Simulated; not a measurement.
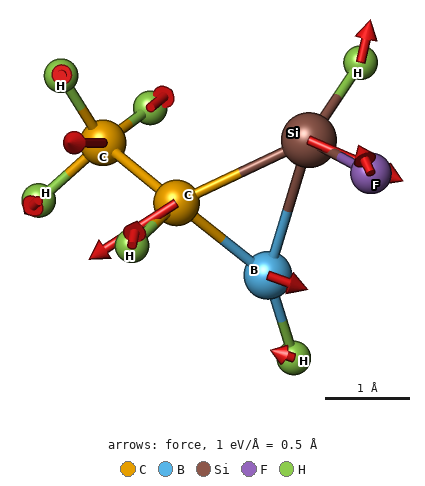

Starting geometry of C2H6BFSi (coarse preliminary run) with the computed forces as red arrows. The picture is a ball-and-stick view, seen at a tilt.

The start comes from a force field.

All numbers below come from RKS PBE-D4/def2-SVP.

Input file:
```yaml
crystal:
  periodic: [false, false, false]
  atoms:
    - {symbol: C, position_ang: [-0.653000, -0.915400, 0.951500]}
    - {symbol: C, position_ang: [-0.204400, 0.437100, 0.337100]}
    - {symbol: B, position_ang: [1.316900, 0.460600, 0.027100]}
    - {symbol: Si, position_ang: [0.008100, 0.451000, -1.443600]}
    - {symbol: F, position_ang: [-0.033000, 1.945600, -2.202200]}
    - {symbol: H, position_ang: [-0.458700, -0.878400, 2.021500]}
    - {symbol: H, position_ang: [-0.220000, -1.760600, 0.458200]}
    - {symbol: H, position_ang: [-1.765800, -0.911100, 0.819800]}
    - {symbol: H, position_ang: [-0.588100, 1.389700, 0.836900]}
    - {symbol: H, position_ang: [2.475000, 0.492800, 0.427600]}
    - {symbol: H, position_ang: [0.188500, -0.768100, -2.213300]}
basis:
  gaussian: {orbitals: def2-SVP}
hamiltonian: {xc: pbe, dispersion: d4}
relax: {f_tol: 0.03, max_steps: 200}
```

Launched with:
```bash
dft run in.yaml --threads 4 --pin off --events-out ev --progress --plain --max-ram 10444MiB
```

Is this structure relaxed? If not, where do the atoms go?

It isn't relaxed: the largest force vector, on C1, is 2.85 eV/Å. The final displacements have little in common with the starting forces (cosine between the two patterns 0.20). After 28 accepted moves (30 points after the start) the energy has fallen by 1.201 eV. Largest force component: 2.5 eV/Å at the start, 0.029 eV/Å at the end. The line search rejected the trial steps at points 15, 21 of the run, counted from 0. F5 moves most after the best rigid fit: 1.77 Å. By element the largest moves are F 1.77 Å, H 1.62 Å, C 0.73 Å, Si 0.65 Å, B 0.60 Å. Some distances before and after: C2–Si4 1.793 → 2.819 Å, C1–Si4 2.836 → 3.296 Å, C2–B3 1.553 → 1.482 Å, B3–Si4 1.969 → 1.904 Å. Bonds break: C2–Si4 (1.79 → 2.82 Å). Among the angles between lasting bonds that change: C2–B3–Si4 59.9° → 112.2°, Si4–B3–H10 150.7° → 119.6°, C2–B3–H10 149.4° → 126.9°.

Run time: the run behind this (11 atoms in its input) took 40 s of wall time on 4 threads of Arm Neoverse V1. The host was shared with other jobs. The program was a development build.
